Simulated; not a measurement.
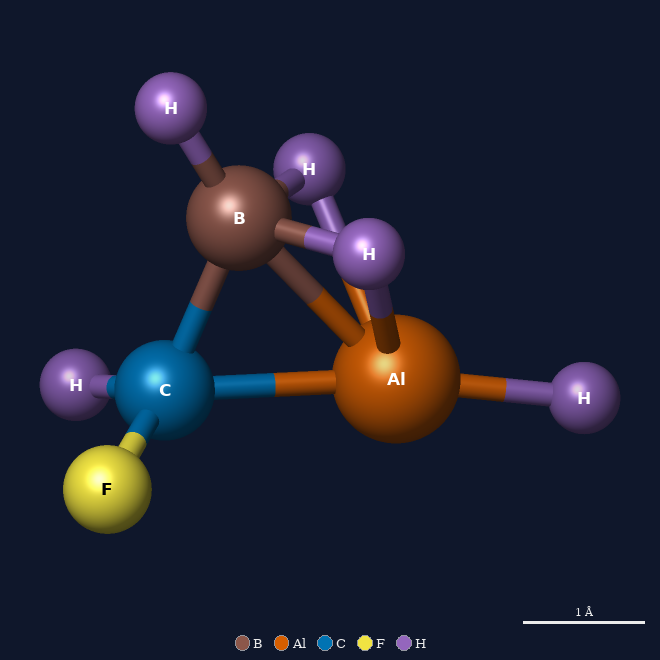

A ball-and-stick model of a molecule. Every bond is drawn as one stick, whatever its order.

The computed structure is the end point of a PBE-D4/def2-SVP optimisation. No frequency run is at hand to confirm it as a minimum.

**Which formula does it have?**

CH₅AlBF, 9 atoms: 1 carbon, 5 hydrogen, 1 aluminium, 1 boron and 1 fluorine.

**Give the symmetry (Schoenflies symbol).**

C1.

**How many atoms are distinct by symmetry?**

9: 1 B, 1 Al, 1 C, 1 F, 1 H, 1 H, 1 H, 1 H, 1 H.

**Count the bonded pairs by element.**

3 B–H, 3 Al–H, 1 Al–B, 1 C–Al, 1 C–F, 1 C–B, 1 C–H. Sticks follow a distance rule.

A run of the calculation behind this (9 atoms in its input) took 50 s of wall time on 2 threads of Arm Neoverse V2. The host was shared, so the time is rough. The program was a development build.
